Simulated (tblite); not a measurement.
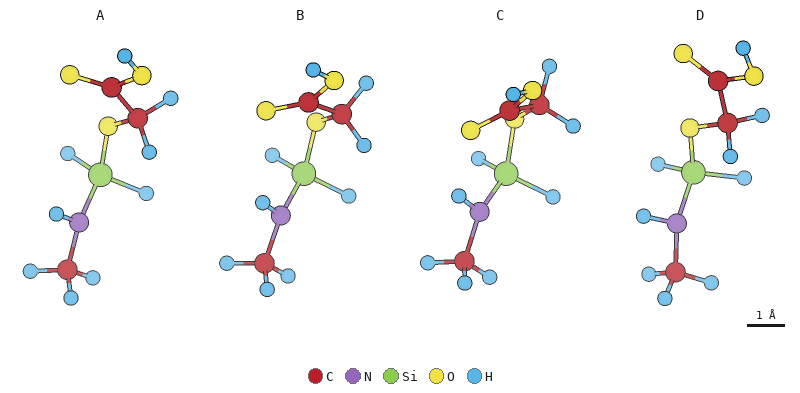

4 geometries from one relaxation of C3H9NO3Si, in shuffled order. Style: ball-and-stick. Shown from a free direction.

These are results of GFN2-xTB geometry optimisation, gas phase (tblite), not measurements. 

Q: Order the frames from highest to lowest energy.

A: D, A, B, C. They are steps 0, 119, 136, 204, at +45.8 kJ/mol, +13.0 kJ/mol, +7.60 kJ/mol relative to the last. The atom that moves furthest after the best rigid fit is an O atom (2.13 Å). By element the largest moves are O 2.13 Å, H 1.73 Å, C 0.86 Å, Si 0.38 Å, N 0.36 Å. Some distances before and after: O–Si 1.662 → 1.631 Å, C–O 1.406 → 1.377 Å, C–N 1.464 → 1.443 Å, C–O 1.217 → 1.199 Å. Among the angles between lasting bonds that change: O–Si–H 110.8° → 96.5°, N–Si–H 108.6° → 119.7°, Si–N–H 106.1° → 116.8°. Among other motions, groups turn about C–O by about 100°. Over 204 geometry steps the energy falls by 45.8 kJ/mol. The run took 1.6 s on 1 thread of Arm Neoverse V1 (shared host).
